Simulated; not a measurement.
# Simulated STM of Cu(111)-(2x2)-Mn surface alloy

Wanted: filled- and empty-state images of Cu(111)-(2x2)-Mn surface alloy.

Calculated with an electronic-structure code; plane-wave DFT, PBE-D3(BJ), built-in PAW, in the first sound run; inputs show where later runs differ.

## 1. Starting point

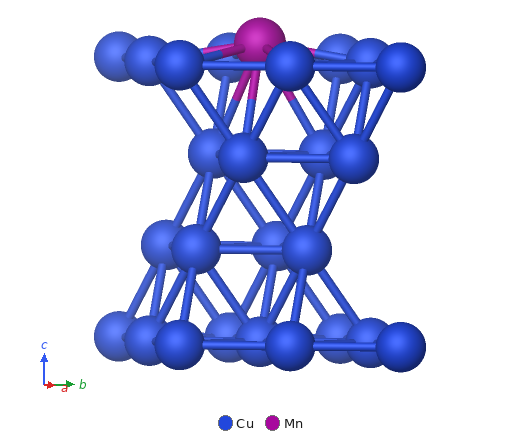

The starting structure, seen from the side, with the c axis up (copper blue, manganese purple). Some periodic images of atoms are drawn too.

The cell holds 16 atoms: 15 Cu and 1 Mn. Cell: a = 5.105 Å, b = 5.105 Å, c = 23.665 Å, α = 90.0°, β = 90.0°, γ = 60.0°. Vacuum lies along c.

## 2. Relaxing the slab

The structure is relaxed first, because levels and dipoles at a surface follow the positions of the outer atoms.

input.yaml

```yaml
crystal:
  lattice:
    - [5.1053109602, 0.0, 0.0]
    - [2.5526554801, 4.4213289857, 0.0]
    - [0.0, 0.0, 23.6647034153]
  atoms:
    - { symbol: Cu, position: [0.0, 0.0, 0.3591847255] }
    - { symbol: Cu, position: [0.0, 0.5, 0.3591847255] }
    - { symbol: Cu, position: [0.5, 0.0, 0.3591847255] }
    - { symbol: Cu, position: [0.5, 0.5, 0.3591847255] }
    - { symbol: Cu, position: [0.16666667, 0.16666667, 0.4472582769] }
    - { symbol: Cu, position: [0.16666667, 0.66666667, 0.4472582769] }
    - { symbol: Cu, position: [0.66666667, 0.16666667, 0.4472582769] }
    - { symbol: Cu, position: [0.66666667, 0.66666667, 0.4472582769] }
    - { symbol: Cu, position: [0.33333333, 0.33333333, 0.5353318282] }
    - { symbol: Cu, position: [0.33333333, 0.83333333, 0.5353318282] }
    - { symbol: Cu, position: [0.83333333, 0.33333333, 0.5353318282] }
    - { symbol: Cu, position: [0.83333333, 0.83333333, 0.5353318282] }
    - { symbol: Cu, position: [0.0, 0.0, 0.6234053796] }
    - { symbol: Cu, position: [0.0, 0.5, 0.6234053796] }
    - { symbol: Cu, position: [0.5, 0.0, 0.6234053796] }
    - { symbol: Mn, position: [0.5, 0.5, 0.6408152745], spin: 3.5 }
magnetization:
  spin_polarized: true
kpoints:
  mp_grid: { grid: [6, 6, 1] }
hamiltonian:
  xc: pbe
  dispersion: d3bj
scf:
  occupations: { method: fermi_dirac, width: 0.1 }
  convergence: { dr2_threshold: 1.0e-08 }
efield:
  axis: 3
  dipole_correction: true
  ramp_position: 0.97
  ramp_width: 0.06
relax:
  f_tol: 0.015
  max_steps: 90
  constraints: [{ sites: [0, 1, 2, 3, 4, 5, 6, 7] }]
output:
  write_potential: true
  write_density: true
  volumetric_format: npy
```

Command:

```bash
dft run input.yaml --threads 4 --pin off --max-ram 12288MiB --backend cpu --events-out ev --progress --plain --runs-dir out
```

Numbers of over 12 decimals in the logs are rounded to 6 here.

The program printed:

```text
Engine: dft, x86_64-unknown-linux-gnu
Pseudopotentials: kind: paw
Pseudopotential: Cu, paw, valence charge 19, recommended cutoff 420 eV (normal), Cu.paw
Pseudopotential: Mn, paw, valence charge 15, recommended cutoff 420 eV (normal), Mn.paw
Functional definition: PBE
  parameter kappa = 0.804
  parameter beta = 0.066725
  exchange = pbe_x(kappa = kappa, mu = beta*pi^2/3)
  correlation = pbe_c(beta = beta)
Crystal: 16 atoms, lattice volume = 534.166 Å³
Basis set: ecut = 420 eV, 10513 PW (Γ), exchange–correlation on 72×72×320 points (8 copies of the dense FFT grid, shifted against one another)
Bands: 183, of which v1, the nominal top of the filled ones, is band 150 counted from 1 (149 counted from 0)
Symmetry: 6 space group operations
k-points: 7 of 36 (time reversal used)
Non-local potential: Cu, projectors of the file, l = 0: 3, l = 1: 2, l = 2: 3, l = 3: 1
Non-local potential: Mn, projectors of the file, l = 0: 3, l = 1: 2, l = 2: 3, l = 3: 1
PAW form: soft (Blöchl's): semilocal exchange-correlation on the pseudo side does not see the compensation charge
PAW one-centre angular grid: Cu, 590 points (default); XC on 64 Gauss nodes
PAW one-centre angular grid: Mn, 590 points (default); XC on 64 Gauss nodes
Initial density: superposition of atomic densities (neutral atoms: chi_scale 0, normalization atom)
Starting moments: Σ|m| = 3.5 μB on 1 of 16 sites
Initial wavefunctions: pseudopotential atomic-orbital guess
Functional: x = pbe(κ = 0.804, μ = 0.219515), c = pbe(β = 0.066725)
SCF iter   1: F=—  HF=-103291.753644 eV  |F-HF|=—  |Δ(HF+E_count)|=         —  Δρ=8.05e-2 (↑7.66e-2 ↓8.05e-2)  dr2=8.78e1  dr2_m=3.13e-1  M=3.935 μB ∫|m|=4.282 μB  β_m=1.00  ethr=3.10e-3  p=0.000 e·Å  D=1.58e-6 V/Å  ΔV_dip=-0.00 eV  dr2_dipole=1.46e0  V_vac-E_F(+/−)=4.44/4.44 eV  ⟨swp⟩=6.6  Hψ=10305  notcnv=0  defer=196
Mixer restart at iter 1: flushing history
efield: sawtooth ramp at fractional position 0.9700 (set: `efield.ramp_position`, or a place that a band, a saddle search or an elastic batch's reference lends), width 0.0600; the density the first Hamiltonian is built on has a dipole p = 0.000 e·Å; the dipole correction subtracts the counter field D = 1.58e-6 V/Å, which shifts the + side's vacuum level by -0.00 eV against the − side's; the planar-averaged density in the ramp window peaks in size at 1.3e-5 e/Å³
preconditioner: auto → LDOS  [metal: Δε(μ)=0.042 eV  Ē_g=7.278 eV  σ=0.100 eV  W_gap=0.10  n_scr=126 (ndim 8)  ℏωp=21.1 eV  f_vac=0.595  D(μ)=8.44/eV (n_scr^D=54)]
spin=Collinear: LDOS preconditioning applied to the charge; magnetization (m = ρ↑ − ρ↓) channel mixes plain (no charge-response kernel on spin).
SCF iter   2: F=—  HF=-103279.498921 eV  |F-HF|=—  |Δ(HF+E_count)|=    1.23e1  Δρ=1.43e-2 (↑1.43e-2 ↓1.04e-2)  dr2=4.91e0  dr2_m=6.37e-2  M=3.943 μB ∫|m|=4.429 μB  β_m=0.29  ethr=3.10e-3  p=0.020 e·Å  D=6.83e-3 V/Å  ΔV_dip=-0.16 eV  dr2_dipole=1.00e0  V_vac-E_F(+/−)=4.58/4.74 eV  ⟨swp⟩=3.0  Hψ=6527  notcnv=0  defer=238
density mixer auto → msr1: a metal under ldos (density of states about μ 0.89 of a free-electron gas's, 126 screened modes)
SCF iter   3: F=—  HF=-103278.958018 eV  |F-HF|=—  |Δ(HF+E_count)|=   5.41e-1  Δρ=1.33e-2 (↑1.33e-2 ↓1.08e-2)  dr2=4.33e0  dr2_m=4.07e-2  M=4.011 μB ∫|m|=4.527 μB  β_m=0.42  ethr=1.64e-3  p=0.015 e·Å  D=5.20e-3 V/Å  ΔV_dip=-0.12 eV  dr2_dipole=4.19e-1  V_vac-E_F(+/−)=4.42/4.54 eV  ⟨swp⟩=2.0  Hψ=4257  notcnv=0  defer=252
SCF iter   4: F=—  HF=-103279.017801 eV  |F-HF|=—  |Δ(HF+E_count)|=   5.98e-2  Δρ=4.52e-3 (↑4.52e-3 ↓3.40e-3)  dr2=4.65e-1  dr2_m=7.15e-3  M=4.151 μB ∫|m|=4.724 μB  β_m=0.40  ethr=1.44e-3  p=0.021 e·Å  D=7.10e-3 V/Å  ΔV_dip=-0.17 eV  dr2_dipole=3.91e-4  V_vac-E_F(+/−)=4.29/4.45 eV  ⟨swp⟩=2.1  Hψ=2864  notcnv=0  defer=249
SCF iter   5: F=—  HF=-103279.051109 eV  |F-HF|=—  |Δ(HF+E_count)|=   3.33e-2  Δρ=2.68e-3 (↑2.25e-3 ↓2.68e-3)  dr2=1.37e-1  dr2_m=7.77e-3  M=4.196 μB ∫|m|=4.755 μB  β_m=0.41  ethr=1.55e-4  p=0.021 e·Å  D=7.13e-3 V/Å  ΔV_dip=-0.17 eV  dr2_dipole=1.09e-3  V_vac-E_F(+/−)=4.37/4.53 eV  ⟨swp⟩=2.1  Hψ=4198  notcnv=0  defer=247
SCF iter   6: F=—  HF=-103279.111516 eV  |F-HF|=—  |Δ(HF+E_count)|=         —  Δρ=1.89e-3 (↑1.25e-3 ↓1.89e-3)  dr2=2.52e-2  dr2_m=9.12e-3  M=4.279 μB ∫|m|=4.826 μB  β_m=0.41  ethr=4.58e-5  p=0.028 e·Å  D=9.43e-3 V/Å  ΔV_dip=-0.22 eV  dr2_dipole=7.16e-3  V_vac-E_F(+/−)=4.42/4.64 eV  ⟨swp⟩=2.0  Hψ=3840  notcnv=0  defer=247
SCF iter   7: F=—  HF=-103279.115232 eV  |F-HF|=—  |Δ(HF+E_count)|=   3.72e-3  Δρ=9.74e-4 (↑6.21e-4 ↓9.74e-4)  dr2=4.67e-3  dr2_m=2.75e-3  M=4.279 μB ∫|m|=4.824 μB  β_m=0.61  ethr=8.41e-6  p=0.031 e·Å  D=1.06e-2 V/Å  ΔV_dip=-0.25 eV  dr2_dipole=1.38e-3  V_vac-E_F(+/−)=4.44/4.69 eV  ⟨swp⟩=1.9  Hψ=3513  notcnv=0  defer=251
SCF iter   8: F=—  HF=-103279.117822 eV  |F-HF|=—  |Δ(HF+E_count)|=   2.59e-3  Δρ=7.42e-4 (↑7.18e-4 ↓7.42e-4)  dr2=7.26e-3  dr2_m=1.04e-4  M=4.278 μB ∫|m|=4.825 μB  β_m=0.45  ethr=1.56e-6  p=0.037 e·Å  D=1.26e-2 V/Å  ΔV_dip=-0.30 eV  dr2_dipole=3.68e-4  V_vac-E_F(+/−)=4.45/4.75 eV  ⟨swp⟩=2.1  Hψ=3947  notcnv=0  defer=251
SCF iter   9: F=—  HF=-103279.116739 eV  |F-HF|=—  |Δ(HF+E_count)|=   1.08e-3  Δρ=7.18e-5 (↑7.18e-5 ↓5.64e-5)  dr2=8.26e-5  dr2_m=7.11e-6  M=4.278 μB ∫|m|=4.824 μB  β_m=0.53  ethr=1.56e-6  p=0.037 e·Å  D=1.26e-2 V/Å  ΔV_dip=-0.30 eV  dr2_dipole=1.18e-7  V_vac-E_F(+/−)=4.45/4.75 eV  ⟨swp⟩=2.0  Hψ=3953  notcnv=0  defer=253
SCF iter  10: F=—  HF=-103279.116781 eV  |F-HF|=—  |Δ(HF+E_count)|=   4.18e-5  Δρ=4.96e-5 (↑4.76e-5 ↓4.96e-5)  dr2=4.28e-5  dr2_m=3.18e-7  M=4.279 μB ∫|m|=4.825 μB  β_m=0.53  ethr=2.75e-8  p=0.038 e·Å  D=1.30e-2 V/Å  ΔV_dip=-0.31 eV  dr2_dipole=2.81e-6  V_vac-E_F(+/−)=4.46/4.76 eV  ⟨swp⟩=3.0  Hψ=4736  notcnv=0  defer=253
SCF iter  11: F=—  HF=-103279.116793 eV  |F-HF|=—  |Δ(HF+E_count)|=   1.19e-5  Δρ=2.74e-5 (↑2.72e-5 ↓2.74e-5)  dr2=1.33e-5  dr2_m=2.11e-7  M=4.279 μB ∫|m|=4.825 μB  β_m=0.47  ethr=1.43e-8  p=0.039 e·Å  D=1.31e-2 V/Å  ΔV_dip=-0.31 eV  dr2_dipole=7.17e-7  V_vac-E_F(+/−)=4.46/4.77 eV  ⟨swp⟩=2.0  Hψ=3710  notcnv=0  defer=253
SCF iter  12: F=—  HF=-103279.116796 eV  |F-HF|=—  |Δ(HF+E_count)|=   3.45e-6  Δρ=1.10e-5 (↑1.07e-5 ↓1.10e-5)  dr2=1.60e-6  dr2_m=2.73e-8  M=4.279 μB ∫|m|=4.826 μB  β_m=0.41  ethr=4.42e-9  p=0.039 e·Å  D=1.32e-2 V/Å  ΔV_dip=-0.31 eV  dr2_dipole=1.08e-7  V_vac-E_F(+/−)=4.46/4.77 eV  ⟨swp⟩=2.0  Hψ=3926  notcnv=0  defer=253
[...]
SCF iter   2: F=—  HF=-103279.164135 eV  |F-HF|=—  |Δ(HF+E_count)|=   1.11e-7  Δρ=3.22e-6 (↑3.22e-6 ↓3.03e-6)  dr2=1.46e-7  dr2_m=1.15e-9  M=4.331 μB ∫|m|=4.819 μB  β_m=0.33  ethr=1.63e-10  p=0.043 e·Å  D=1.46e-2 V/Å  ΔV_dip=-0.35 eV  dr2_dipole=1.89e-9  V_vac-E_F(+/−)=4.41/4.76 eV  ⟨swp⟩=2.0  Hψ=4856  notcnv=0  defer=252
density mixer auto → msr1: a metal under ldos (density of states about μ 0.80 of a free-electron gas's, 126 screened modes)
SCF iter   3: F=—  HF=-103279.164135 eV  |F-HF|=—  |Δ(HF+E_count)|=   4.16e-8  Δρ=1.97e-6 (↑1.87e-6 ↓1.97e-6)  dr2=3.61e-8  dr2_m=4.38e-9  M=4.331 μB ∫|m|=4.819 μB  β_m=0.52  ethr=4.87e-11  p=0.043 e·Å  D=1.46e-2 V/Å  ΔV_dip=-0.35 eV  dr2_dipole=4.13e-11  V_vac-E_F(+/−)=4.41/4.76 eV  ⟨swp⟩=2.0  Hψ=3491  notcnv=0  defer=252
SCF iter   4: F=—  HF=-103279.164135 eV  |F-HF|=—  |Δ(HF+E_count)|=   1.80e-8  Δρ=1.49e-6 (↑1.45e-6 ↓1.49e-6)  dr2=2.72e-8  dr2_m=7.85e-10  M=4.331 μB ∫|m|=4.819 μB  β_m=0.45  ethr=1.20e-11  p=0.043 e·Å  D=1.46e-2 V/Å  ΔV_dip=-0.35 eV  dr2_dipole=7.30e-12  V_vac-E_F(+/−)=4.41/4.76 eV  ⟨swp⟩=2.1  Hψ=4467  notcnv=0  defer=252
SCF iter   5: F=-103279.164135 eV  HF=-103279.164135 eV  |F-HF|=7.58e-9  |Δ(HF+E_count)|=   6.27e-9  Δρ=3.82e-7 (↑2.95e-7 ↓3.82e-7)  dr2=4.37e-9  dr2_m=3.96e-11  M=4.331 μB ∫|m|=4.819 μB  ethr=3.33e-12  p=0.043 e·Å  D=1.46e-2 V/Å  ΔV_dip=-0.35 eV  dr2_dipole=5.00e-10  V_vac-E_F(+/−)=4.41/4.76 eV  ⟨swp⟩=7.1  Hψ=16997  notcnv=0
WARN: dispersion: an atom stands within reach of a switch of its C6 between two reference coordination numbers of its element: through that C6 alone, e_disp changes by 0.025 eV or more while the distances to its neighbours run over a stretch of 0.05 Å that contains this geometry (sites counted from 0 in the run's list of atoms or, in a supercell that it derives, in that cell's: here a list of 16) — site 15 (Mn): coordination number 5.691 (about 5.13 to 6.25 with every neighbour 0.05 Å farther or nearer), switch near 5.763 between the references 1.641 (weight 0.99) and 9.885 (weight 0.01), e_disp changing by some 0.24 eV. [rest of the remark cut]
SCF 19 converged in 5 iterations: F = -103279.164135 eV  dr2 = 4.37e-9
relax step  19: F+E_penalty+E_count = -103279.16413542 eV  Δ(F+E_penalty+E_count) = -1.368e-5 eV  max|allowed force component| = 1.213e-2 eV/Å  Δτ_max = 0.0004 Å  (5 SCF iters, accepted)
NSCF: frozen V_eff on 7 k-points
the band table was solved once a step of the walk had ended and its energy, with any forces and stress, was formed, with the checks that follow a solve (11939 applications of the Hamiltonian). They found nothing against the state; the energy, forces and stress were not computed again (output.eigenvalues in the input reference)
WARN: The output density's exchange-correlation potential varies sharply where the density is thin. Do not read a vacuum level from v_tot or v_xc, or from such a field of the output density. On a cell that repeats whose density bears no net charge and no dipole along the vacuum's axis use v_es (v_loc + v_h of the components); under efield.dipole_correction with no amplitude use v_es + v_field, which holds any externa [...]
SCF converged after 5 iterations
Magnetization: 4.3308 μB (152.1654 up, 147.8346 down)
Absolute magnetization: 4.8319 μB (∫|ρ↑−ρ↓|, with the PAW one-centre terms)
Spin contamination: 0.4673 ħ² per cell (⟨S²⟩ above its minimum at these occupations)
Per-site moments (μB) at R_I (Å): [(-0.00170845, 1.052970), (-0.00170845, 1.052970), (-0.00170845, 1.052970), (-0.000542166, 1.052970), (0.00792763, 1.039118), (0.00224863, 1.030722), (0.00224863, 1.030722), (0.00224863, 1.030722), (0.00902247, 1.035484), (0.00902247, 1.035484), (0.00902247, 1.035484), (-0.00683413, 1.030722), (0.054550, 1.036761), (0.054550, 1.036761), (0.054550, 1.036761), (3.922808, 1.068822)]
Free energy (F): -103279.164135 eV
Harris-Foulkes:  -103279.164135 eV  (|F-HF|=7.58e-9)
Internal energy: -103278.972082 eV  (E = F + TS)
E sigma→0 (E₀):  -103279.068109 eV
Entropy (-TS):   -0.192053 eV (-12.003 meV/atom)
Fermi energy:    3.103016 eV
Dipole field:    D = 0.014645 V/Å  (p = 0.043231 e·Å, saw-weighted, corrected)
Work function:   Φ+ = 4.4128 eV   Φ− = 4.7594 eV
Levels:          The Fermi level and band energies are counted from a zero that moves with the ramp; work functions are not
--- Per-component energies (eV) ---
  E_band       = -9691.618769
  E_kinetic    = 4795.412852
  E_local      = -681289.223346  (includes V_loc(G=0)·N_el)
  E_nonlocal   = 6103.408852
  E_hartree    = 334830.221621
  E_xc         = -1448.550163
  E_vxc        = -1867.289542  (∫ρ·V_xc dr)
  E_paw        = -26254.457635  (= ΣΔE_a)
  E_vpaw       = -7095.540653  (= ΣTr[D̂ρ^β])
  E_aug_tail   = 0.004017  (compensation charges beyond the density's cutoff)
  E_efield     = 0.000317  (sawtooth field / dipole correction)
  E_vefield    = 1.157925  (∫n·V_field dr)
  E_ewald      = 259991.176029
  E_disp       = -6.964626  (pairwise vdW)
  E_smearing   = -0.192053  (= −TS)
  E_closure    = -0.000000  (closes the sum)
  Σ components = -103279.164135   (vs F -103279.164135, Δ=0.00e0)
--- Forces (eV/Å), atoms counted from 1 ---
  atom   1  Cu     0.00044168     0.00025500     0.15727226
  atom   2  Cu     0.00000000    -0.00051001     0.15727226
  atom   3  Cu    -0.00044168     0.00025500     0.15727226
  atom   4  Cu     0.00000000    -0.00000000     0.15043168
  atom   5  Cu    -0.00000000    -0.00000000    -0.12149511
  atom   6  Cu     0.01531301    -0.00884097    -0.16709798
  atom   7  Cu    -0.00000000     0.01768194    -0.16709798
  atom   8  Cu    -0.01531301    -0.00884097    -0.16709798
  atom   9  Cu    -0.00213388    -0.00123200    -0.00410892
  atom  10  Cu    -0.00000000     0.00246399    -0.00410892
  atom  11  Cu     0.00213388    -0.00123200    -0.00410892
  atom  12  Cu     0.00000000     0.00000000     0.00004994
  atom  13  Cu    -0.00000413    -0.00000239     0.00022588
  atom  14  Cu     0.00000000     0.00000477     0.00022588
  atom  15  Cu     0.00000413    -0.00000239     0.00022588
  atom  16  Mn    -0.00000000     0.00000000     0.01212948
  max |Σ_I F_I| component: 1.03e-5 eV/Å
--- Band table (eV; the first three rows and the last of 14) ---
  k-point 0 ↑: bands = [... 146 lower, 1.7399, 1.7399, 2.6609, 2.8108, 2.8108, 2.8312, 3.8309, 3.8403, ... 29 higher]
  k-point 1 ↑: bands = [... 146 lower, 1.6514, 1.8152, 2.1340, 2.4575, 2.8704, 2.8766, 3.2503, 3.5844, ... 29 higher]
  k-point 2 ↑: bands = [... 146 lower, 1.5411, 1.5775, 1.5885, 2.6289, 2.8555, 2.9102, 2.9555, 3.5304, ... 29 higher]
  k-point 6 ↓: bands = [... 146 lower, 2.2881, 2.3702, 3.4959, 3.5442, 3.8902, 4.1115, 4.1830, 4.7984, ... 29 higher]
--- Relaxed structure (19 steps of the walk, 13 accepted, 0 SCFs on fresh bases) ---
  F+E_penalty+E_count = -103279.16413542 eV   max|allowed force component| = 1.213e-2 eV/Å
  atoms:
    - { symbol: Cu, position: [0.0, 0.0, 0.3591847255] }
    - { symbol: Cu, position: [0.0, 0.500000, 0.3591847255] }
    - { symbol: Cu, position: [0.500000, 0.0, 0.3591847255] }
    - { symbol: Cu, position: [0.5, 0.500000, 0.3591847255] }
    - { symbol: Cu, position: [0.166667, 0.166667, 0.447258] }
    - { symbol: Cu, position: [0.166667, 0.666667, 0.447258] }
    - { symbol: Cu, position: [0.666667, 0.166667, 0.447258] }
    - { symbol: Cu, position: [0.666667, 0.666667, 0.447258] }
    - { symbol: Cu, position: [0.334467, 0.334467, 0.533281] }
    - { symbol: Cu, position: [0.334467, 0.831067, 0.533281] }
    - { symbol: Cu, position: [0.831067, 0.334467, 0.533281] }
    - { symbol: Cu, position: [0.833333, 0.833333, 0.532525] }
    - { symbol: Cu, position: [-0.00053738, -0.00053738, 0.619086] }
    - { symbol: Cu, position: [-0.00053738, 0.501075, 0.619086] }
    - { symbol: Cu, position: [0.501075, -0.00053738, 0.619086] }
    - { symbol: Mn, position: [0.5, 0.500000, 0.637872] }
```

Elapsed: 19 min, on 4 threads of Intel Xeon Platinum 8259CL at 2.50GHz (Skylake/Cascade Lake), shared host; peak memory 2.7 GiB; 69 min of CPU time.

Step by step:

```csv
step,energy less that of the first step (eV),largest force component (eV/Å)
1,0.0000,0.6291
2,0.1345,0.3791
3,0.1808,0.4943
4,0.2054,0.1597
5,0.0046,5.4700
6,-0.0081,0.1927
7,-0.0342,2.5244
8,0.0227,0.6644
9,-0.0373,0.6511
10,-0.0414,0.6344
11,-0.0428,1.3766
12,-0.0443,0.5779
13,-0.0460,0.4693
14,0.0005,12.4188
15,-0.0463,0.4365
16,-0.0467,0.6097
17,-0.0472,0.2001
18,-0.0473,0.0712
19,-0.0473,0.0121
```

Relaxation steps 2, 3, 4, 5, 8, 14 were tried and not accepted.

The run keeps the 6 symmetry operations that it works with, so distortions that break them were not tested.

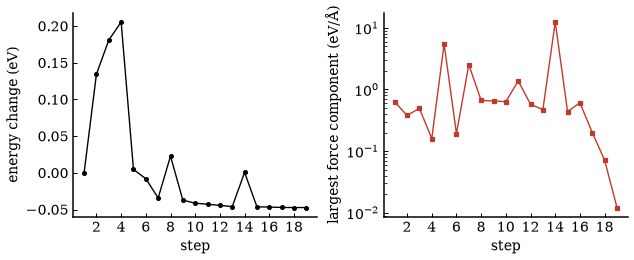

Energy and largest force along the relaxation.

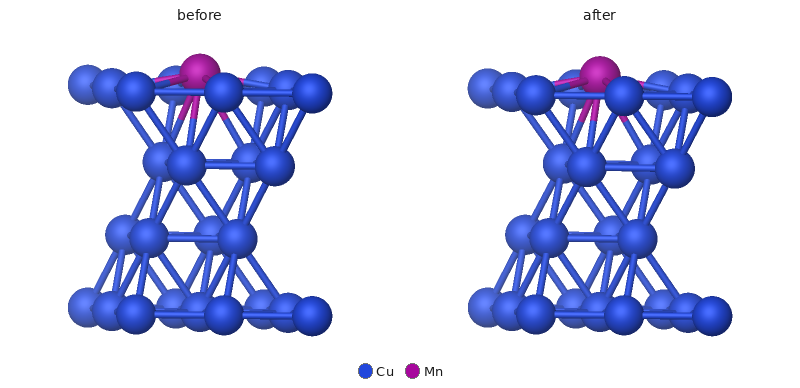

The structure before and after the relaxation, drawn at the same scale.

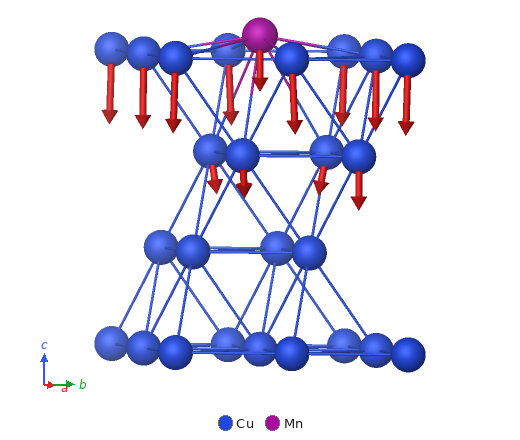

Displacements in the relaxation, exaggerated; the longest in the cell stands for 0.10 Å. Some periodic images of atoms are drawn too.

The atoms that moved most (Å):

```csv
atom,dx,dy,dz,length
Cu14,0.000,0.005,-0.102,0.102
Cu13,-0.004,-0.002,-0.102,0.102
Cu15,0.004,-0.002,-0.102,0.102
Mn16,0.000,0.000,-0.070,0.070
Cu12,0.000,0.000,-0.066,0.066
Cu9,0.009,0.005,-0.049,0.050
Cu10,0.000,-0.010,-0.049,0.050
Cu11,-0.009,0.005,-0.049,0.050
```

This step gave:

```
energy at zero smearing        : -103279.0681 eV
total moment                   : 4.331 μB
work function, upper face      : 4.413 eV
work function, lower face      : 4.759 eV
dipole along the normal        : 0.04323 e·Å
step between the vacuum levels : -0.3466 eV
```

Site moment by atom:

```csv
atom,site moment (μB)
Cu1,0.00
Cu2,0.00
Cu3,0.00
Cu4,0.00
Cu5,0.01
Cu6,0.00
Cu7,0.00
Cu8,0.00
Cu9,0.01
Cu10,0.01
Cu11,0.01
Cu12,-0.01
Cu13,0.05
Cu14,0.05
Cu15,0.05
Mn16,3.92
```

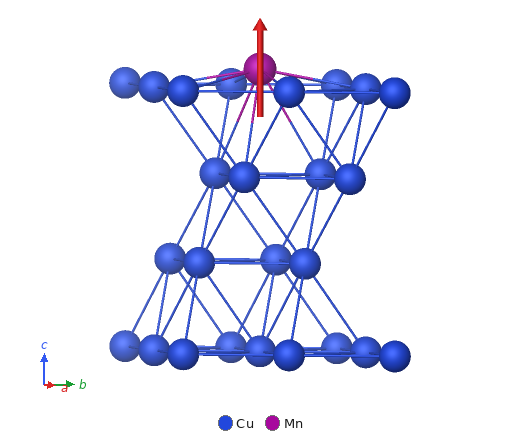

Site moment as arrows, the longest 3.92 μB. Up and down stand for the sign. Arrows give size and sign along the axis of quantisation, drawn up and down the page. Some periodic images of atoms are drawn too.

The relaxation took 19 steps and lowered the energy by 0.047 eV; the largest force on the free atoms ends at 0.012 eV/Å.

The work function of the upper face is 4.41 eV.

(Part 1 of 3 ends here.)

[Logs are printed without paths, hosts, clocks, repeated set-up lines and the standing remarks that a program may print on its own settings, such as how far it seeks lower states.]

[Hosts, paths, dates, database ids (printed as entryN), source tags and the programs' standing remarks are cut or masked in the printed files.]
